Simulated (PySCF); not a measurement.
# C₄H₁₂Sn: NMR shieldings

Wanted: NMR shieldings for C₄H₁₂Sn (`[CH3][Sn]([CH3])([CH3])[CH3]`).

Programs: PySCF 2.14.0, with routines of our own; each step states its level. All values are computed. Atoms count from 0.

## 1. The system as given

17 atoms, charge 0, multiplicity 1; geometry from: GFN2-xTB.

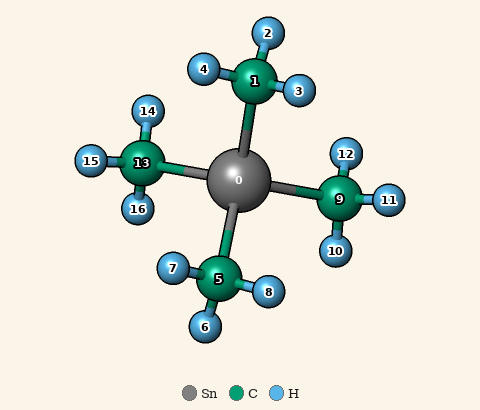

The starting geometry (tin grey, carbon teal, hydrogen blue); sticks join atoms by distance alone.

## 2. NMR shieldings: PBE0/pcJ-1 Sn:dyall-v2z, spin-free

What the job is given:

```
{"job": {"xc": "PBE0", "basis": {"default": "pcJ-1", "Sn": "dyall-v2z"}, "rel": "sf", "two": true, "kind": "hnmr"}, "charge": 0, "multiplicity": 1}
Sn     0.000160     0.000310     0.000200
C     -0.001090    -0.015540     2.194810
H     -1.014220     0.055430     2.572980
H      0.567870     0.822720     2.579390
H      0.441110    -0.931170     2.569370
C      2.067510     0.005090    -0.731440
H      2.086900    -0.096750    -1.810280
H      2.625000    -0.817210    -0.298520
H      2.561250     0.932550    -0.465020
C     -1.033540     1.797610    -0.718940
H     -0.935450     1.887160    -1.794670
H     -0.612700     2.685510    -0.261440
H     -2.088270     1.752920    -0.473460
C     -1.031880    -1.788190    -0.744120
H     -2.016230    -1.869360    -0.298390
H     -0.470210    -2.682370    -0.499720
H     -1.146210    -1.738690    -1.820760
```

Level: PBE0/pcJ-1 Sn:dyall-v2z GIAO NMR shielding, X2C without spin-orbit coupling but with the spin-dependent field terms, Gaussian nuclei, gas phase.

Run with:

```bash
$ OMP_NUM_THREADS=1 python heavy_run.py task.json out
```

The driver reads the jobs from task.json and runs them one after another.

Standard output:

```text
spin-free SCF
coarse grid: 58416 points
cycle   1  E = -6335.6799362119  dE = -3.605e-01  |g| = 5.885e-01  |ddm| = 3.142e+00
cycle   2  E = -6335.6555412765  dE =  2.439e-02  |g| = 6.538e-01  |ddm| = 9.292e-01
cycle   3  E = -6335.7634604607  dE = -1.079e-01  |g| = 5.458e-02  |ddm| = 5.175e-01
cycle   4  E = -6335.7636239939  dE = -1.635e-04  |g| = 3.567e-02  |ddm| = 5.108e-02
cycle   5  E = -6335.7637236003  dE = -9.961e-05  |g| = 9.306e-04  |ddm| = 1.915e-02
cycle   6  E = -6335.7637237724  dE = -1.721e-07  |g| = 3.987e-04  |ddm| = 1.693e-03
final grid: 123344 points
cycle   7  E = -6335.7643685150  dE = -2.801e-06  |g| = 3.007e-03  |ddm| = 1.373e-03
cycle   8  E = -6335.7643685042  dE =  1.084e-08  |g| = 6.738e-04  |ddm| = 9.017e-04
cycle   9  E = -6335.7643685024  dE =  1.786e-09  |g| = 7.275e-04  |ddm| = 9.122e-04
cycle  10  E = -6335.7643685479  dE = -4.550e-08  |g| = 2.449e-05  |ddm| = 4.266e-04
cycle  11  E = -6335.7643685480  dE = -1.455e-10  |g| = 5.131e-06  |ddm| = 2.743e-05
converged SCF energy = -6335.7643685480
two-component SCF
cycle   1  E = -6335.7643685478  dE = -6.336e+03  |FDS-SDF| = 5.131e-06
cycle   2  E = -6335.7643685478  dE =  2.183e-11  |FDS-SDF| = 5.970e-06
converged, E = -6335.7643685478

Field gradients (au) and densities at the nuclei (bohr^-3)
atom        Vxx        Vyy        Vzz        centre      nuclear mean
  0 Sn     0.0029     0.0092    -0.0121     188374.041     183293.900
  1 C     -0.0128    -0.0131     0.0258        125.730        125.727
  2 H     -0.1580    -0.1645     0.3226          0.476          0.476
  3 H     -0.1581    -0.1646     0.3227          0.476          0.476
  4 H     -0.1581    -0.1647     0.3228          0.476          0.476
  5 C     -0.0123    -0.0125     0.0248        125.729        125.727
  6 H     -0.1579    -0.1645     0.3224          0.476          0.476
  7 H     -0.1580    -0.1646     0.3226          0.476          0.476
  8 H     -0.1578    -0.1644     0.3222          0.476          0.476
  9 C     -0.0129    -0.0131     0.0260        125.730        125.727
 10 H     -0.1579    -0.1644     0.3223          0.476          0.476
 11 H     -0.1579    -0.1644     0.3223          0.476          0.476
 12 H     -0.1579    -0.1644     0.3224          0.476          0.476
 13 C     -0.0128    -0.0130     0.0258        125.730        125.727
 14 H     -0.1582    -0.1647     0.3228          0.476          0.476
 15 H     -0.1579    -0.1644     0.3224          0.476          0.476
 16 H     -0.1580    -0.1645     0.3224          0.476          0.476
without picture change
  0 Sn                          -0.0132                    399754.212

Core orbital energies (eV)
atom   shell        mean    spread
  0 Sn 1s       -29055.022   0.000
  0 Sn 2s        -4409.086   0.000
  0 Sn 3s         -860.414   0.000
  0 Sn 4s         -139.696   0.000
  0 Sn 5s          -16.026   0.000
  0 Sn 2p1/2     -3958.631   0.000
  0 Sn 2p3/2     -3958.631   0.000
  0 Sn 3p1/2      -711.939   0.000
  0 Sn 3p3/2      -711.939   0.000
  0 Sn 4p1/2       -94.192   0.000
  0 Sn 4p3/2       -94.192   0.000
  0 Sn 3d3/2      -482.375   0.000
  0 Sn 3d5/2      -482.375   0.000
  0 Sn 4d3/2       -27.785   0.001
  0 Sn 4d5/2       -27.715   0.104

Shielding tensors (ppm)
atom      isotropic    diamagn.    paramagn.     s11        s22        s33       span
  0 Sn     3436.53     4726.36    -1289.83    3435.90    3436.22    3437.48       1.58
  1 C       194.18      251.12      -56.94     190.91     191.06     200.57       9.66
  2 H        31.80       30.96        0.84      25.70      28.74      40.96      15.26
  3 H        31.81       30.96        0.85      25.70      28.74      40.97      15.27
  4 H        31.80       30.96        0.85      25.71      28.73      40.97      15.26
  5 C       194.25      251.16      -56.91     190.92     191.27     200.55       9.64
  6 H        31.80       30.96        0.84      25.69      28.75      40.96      15.27
  7 H        31.80       30.96        0.84      25.69      28.74      40.98      15.29
  8 H        31.79       30.95        0.84      25.68      28.74      40.96      15.28
  9 C       194.21      251.12      -56.90     190.86     191.15     200.63       9.77
 10 H        31.80       30.95        0.85      25.68      28.74      40.96      15.27
 11 H        31.80       30.95        0.85      25.69      28.75      40.96      15.28
 12 H        31.79       30.95        0.85      25.68      28.74      40.95      15.28
 13 C       194.19      251.12      -56.92     190.87     191.09     200.62       9.75
 14 H        31.81       30.96        0.85      25.69      28.76      40.97      15.28
 15 H        31.79       30.95        0.85      25.69      28.74      40.95      15.26
 16 H        31.80       30.95        0.84      25.69      28.75      40.95      15.27
```

Run time: 3.7 min. Hardware: 1 thread of Intel Xeon Platinum 8488C, shared host; peak memory 2.1 GiB.

## 3. NMR shieldings: PBE0/pcJ-1 Sn:dyall-v2z, non-relativistic

Settings changed since step 2:

```diff
@@ -1,2 +1,2 @@
-{"job": {"xc": "PBE0", "basis": {"default": "pcJ-1", "Sn": "dyall-v2z"}, "rel": "sf", "two": true, "kind": "hnmr"}, "charge": 0, "multiplicity": 1}
+{"job": {"xc": "PBE0", "basis": {"default": "pcJ-1", "Sn": "dyall-v2z"}, "rel": "nr", "kind": "hnmr"}, "charge": 0, "multiplicity": 1}
 Sn     0.000160     0.000310     0.000200
```

Level: PBE0/pcJ-1 Sn:dyall-v2z GIAO NMR shielding, non-relativistic, Gaussian nuclei, gas phase.

Standard output:

```text
non-relativistic SCF
coarse grid: 58416 points
cycle   1  E = -6184.2046071752  dE = -1.725e+02  |g| = 7.072e+00  |ddm| = 3.558e+00
cycle   2  E = -6184.2086422115  dE = -4.035e-03  |g| = 2.351e+00  |ddm| = 1.325e+00
cycle   3  E = -6184.3358348081  dE = -1.272e-01  |g| = 1.231e+00  |ddm| = 1.379e+00
cycle   4  E = -6184.4766996221  dE = -1.409e-01  |g| = 1.633e-01  |ddm| = 7.110e-01
cycle   5  E = -6184.4812296070  dE = -4.530e-03  |g| = 1.770e-02  |ddm| = 1.418e-01
cycle   6  E = -6184.4813089330  dE = -7.933e-05  |g| = 4.088e-03  |ddm| = 1.986e-02
cycle   7  E = -6184.4813115625  dE = -2.630e-06  |g| = 8.209e-04  |ddm| = 2.680e-03
final grid: 123344 points
cycle   8  E = -6184.4814785961  dE = -4.796e-08  |g| = 1.009e-03  |ddm| = 2.062e-03
cycle   9  E = -6184.4814785933  dE =  2.769e-09  |g| = 1.109e-03  |ddm| = 1.669e-03
cycle  10  E = -6184.4814787430  dE = -1.497e-07  |g| = 5.514e-05  |ddm| = 7.788e-04
cycle  11  E = -6184.4814787433  dE = -3.274e-10  |g| = 2.634e-05  |ddm| = 8.320e-05
converged SCF energy = -6184.4814787433
check of the scalar solution
cycle   1  E = -6184.4814787433  dE = -6.184e+03  |FDS-SDF| = 2.634e-05
cycle   2  E = -6184.4814787434  dE = -2.910e-11  |FDS-SDF| = 2.498e-05
converged, E = -6184.4814787434

Field gradients (au) and densities at the nuclei (bohr^-3)
atom        Vxx        Vyy        Vzz        centre      nuclear mean
  0 Sn     0.0023     0.0085    -0.0107      87230.846      86940.862
  1 C      0.0003     0.0005    -0.0009        125.150        125.148
  2 H     -0.1579    -0.1652     0.3232          0.476          0.476
  3 H     -0.1580    -0.1653     0.3233          0.476          0.476
  4 H     -0.1580    -0.1654     0.3234          0.476          0.476
  5 C      0.0008     0.0010    -0.0018        125.150        125.148
  6 H     -0.1578    -0.1652     0.3230          0.476          0.476
  7 H     -0.1579    -0.1653     0.3232          0.476          0.476
  8 H     -0.1577    -0.1650     0.3228          0.476          0.476
  9 C      0.0003     0.0004    -0.0007        125.150        125.148
 10 H     -0.1578    -0.1651     0.3229          0.476          0.476
 11 H     -0.1578    -0.1651     0.3229          0.476          0.476
 12 H     -0.1578    -0.1651     0.3230          0.476          0.476
 13 C      0.0004     0.0005    -0.0010        125.150        125.148
 14 H     -0.1581    -0.1653     0.3234          0.476          0.476
 15 H     -0.1578    -0.1651     0.3229          0.476          0.476
 16 H     -0.1579    -0.1651     0.3230          0.476          0.476

Core orbital energies (eV)
atom   shell        mean    spread
  0 Sn 1s       -28059.487   0.000
  0 Sn 2s        -4161.948   0.000
  0 Sn 3s         -809.389   0.000
  0 Sn 4s         -129.846   0.000
  0 Sn 2p        -3890.889   0.000
  0 Sn 3p         -697.187   0.000
  0 Sn 4p          -91.993   0.001
  0 Sn 3d         -489.725   0.000
  0 Sn 4d          -29.182   0.091

Shielding tensors (ppm)
atom      isotropic    diamagn.    paramagn.     s11        s22        s33       span
  0 Sn     2608.62     5094.39    -2485.77    2608.02    2608.37    2609.47       1.45
  1 C       197.65      252.55      -54.89     196.57     196.72     199.67       3.10
  2 H        31.99       31.03        0.96      25.77      28.88      41.33      15.56
  3 H        32.00       31.03        0.96      25.77      28.88      41.34      15.58
  4 H        31.99       31.03        0.96      25.77      28.87      41.34      15.57
  5 C       197.73      252.58      -54.86     196.59     196.93     199.66       3.07
  6 H        31.99       31.03        0.96      25.76      28.88      41.33      15.58
  7 H        32.00       31.04        0.96      25.76      28.88      41.35      15.60
  8 H        31.98       31.03        0.96      25.74      28.88      41.33      15.59
  9 C       197.69      252.54      -54.85     196.53     196.81     199.74       3.22
 10 H        31.99       31.02        0.96      25.75      28.88      41.33      15.58
 11 H        31.99       31.03        0.96      25.75      28.89      41.34      15.59
 12 H        31.98       31.02        0.96      25.74      28.88      41.33      15.59
 13 C       197.67      252.54      -54.87     196.53     196.75     199.73       3.20
 14 H        32.00       31.04        0.96      25.75      28.89      41.35      15.59
 15 H        31.99       31.02        0.96      25.76      28.87      41.32      15.57
 16 H        31.99       31.03        0.96      25.75      28.89      41.33      15.57
```

It took 96 s on 1 thread of Intel Xeon Platinum 8488C, shared host; peak memory 1.6 GiB.

## 4. NMR shieldings: GIAO PBE0/pcJ-1 Sn:def2-TZVP, core potentials from Rb on, else non-relativistic

Settings changed since step 3:

```diff
@@ -1,2 +1,2 @@
-{"job": {"xc": "PBE0", "basis": {"default": "pcJ-1", "Sn": "dyall-v2z"}, "rel": "nr", "kind": "hnmr"}, "charge": 0, "multiplicity": 1}
+{"job": {"xc": "PBE0", "basis": {"default": "pcJ-1", "Sn": "def2-TZVP"}, "rel": "ecp", "pop": false, "kind": "hnmr"}, "charge": 0, "multiplicity": 1}
 Sn     0.000160     0.000310     0.000200
```

Level: GIAO PBE0/pcJ-1 Sn:def2-TZVP NMR shielding, scalar-relativistic core potentials on the heavy atoms, no spin-orbit coupling, gas phase.

Standard output:

```text
coarse grid: 58416 points
cycle   1  E = -372.0968586342  dE = -3.543e+01  |g| = 2.828e+00  |ddm| = 3.098e+01
cycle   2  E = -370.6292387581  dE =  1.468e+00  |g| = 4.551e+00  |ddm| = 9.574e+00
cycle   3  E = -373.7407729979  dE = -3.112e+00  |g| = 2.775e-01  |ddm| = 5.986e+00
cycle   4  E = -373.7614639147  dE = -2.069e-02  |g| = 7.488e-02  |ddm| = 7.043e-01
cycle   5  E = -373.7631457280  dE = -1.682e-03  |g| = 5.774e-03  |ddm| = 1.345e-01
cycle   6  E = -373.7631542573  dE = -8.529e-06  |g| = 9.890e-04  |ddm| = 1.091e-02
final grid: 123344 points
cycle   7  E = -373.7631393152  dE =  1.129e-08  |g| = 1.203e-03  |ddm| = 3.706e-03
cycle   8  E = -373.7631391620  dE =  1.533e-07  |g| = 1.493e-03  |ddm| = 3.028e-03
cycle   9  E = -373.7631396668  dE = -5.048e-07  |g| = 5.053e-05  |ddm| = 1.576e-03
cycle  10  E = -373.7631396675  dE = -7.237e-10  |g| = 1.734e-05  |ddm| = 9.133e-05
converged SCF energy = -373.7631396675

GIAO shielding tensors (ppm)
atom      isotropic    diamagn.    paramagn.     s11        s22        s33       span
  0 Sn         nan         nan         nan        nan        nan        nan        nan
  1 C      192.727     252.348     -59.621    189.814    189.959    198.408      8.595
  2 H       31.770      30.973       0.797     26.000     28.807     40.504     14.504
  3 H       31.776      30.975       0.801     26.001     28.809     40.517     14.517
  4 H       31.772      30.973       0.800     26.003     28.799     40.515     14.512
  5 C      192.787     252.382     -59.595    189.816    190.151    198.393      8.577
  6 H       31.770      30.976       0.794     25.991     28.815     40.505     14.514
  7 H       31.777      30.978       0.799     25.991     28.814     40.526     14.535
  8 H       31.763      30.967       0.796     25.978     28.809     40.502     14.524
  9 C      192.753     252.339     -59.586    189.753    190.036    198.470      8.716
 10 H       31.767      30.965       0.802     25.983     28.812     40.507     14.524
 11 H       31.772      30.968       0.804     25.985     28.819     40.513     14.528
 12 H       31.762      30.961       0.801     25.975     28.810     40.501     14.526
 13 C      192.733     252.342     -59.609    189.760    189.974    198.464      8.704
 14 H       31.780      30.979       0.802     25.990     28.827     40.524     14.534
 15 H       31.765      30.966       0.799     25.990     28.806     40.499     14.509
 16 H       31.769      30.970       0.799     25.988     28.818     40.502     14.514
```

Wall time 41 s (1 thread of Intel Xeon Platinum 8488C, shared host); peak memory 1.5 GiB.

An atom whose core is replaced by a potential has no meaningful shielding, so its row holds no numbers.

## 5. Shieldings side by side

| run | Sn0 | C9 | C5 | C13 | C1 | H2 | H8 | time |
| --- | --- | --- | --- | --- | --- | --- | --- | --- |
| step 2, PBE0/pcJ-1 Sn:dyall-v2z, spin-free with spin-dependent field terms | 3436.5 | 194.2 | 194.2 | 194.2 | 194.2 | 31.8 | 31.8 | 3.7 min |
| step 3, PBE0/pcJ-1 Sn:dyall-v2z, non-relativistic | 2608.6 | 197.7 | 197.7 | 197.7 | 197.7 | 32.0 | 32.0 | 96 s |
| step 4, GIAO PBE0/pcJ-1 Sn:def2-TZVP, core potentials from Rb on, else non-relativistic | – | 192.8 | 192.8 | 192.7 | 192.7 | 31.8 | 31.8 | 41 s |

## 6. Summary of results

```
                                                                                            quantity                                                    value
             shieldings (step 2, PBE0/pcJ-1 Sn:dyall-v2z, spin-free with spin-dependent field terms)  Sn0 3436.5, C1 194.2, C5 194.2, C9 194.2, C13 194.2 ppm
                                      shieldings (step 3, PBE0/pcJ-1 Sn:dyall-v2z, non-relativistic)  Sn0 2608.6, C1 197.7, C5 197.7, C9 197.7, C13 197.7 ppm
shieldings (step 4, GIAO PBE0/pcJ-1 Sn:def2-TZVP, core potentials from Rb on, else non-relativistic)              C1 192.7, C5 192.8, C9 192.8, C13 192.7 ppm
```

The steps not marked spin–orbit leave spin-orbit coupling out. Sn0 moves most between the runs, by 828 ppm; the labels say what changes from run to run. No run holds spin-orbit coupling, which is large for shieldings at and beside heavy atoms. The geometry comes from tight binding, which is rough for metal atoms, and these values hang on it.
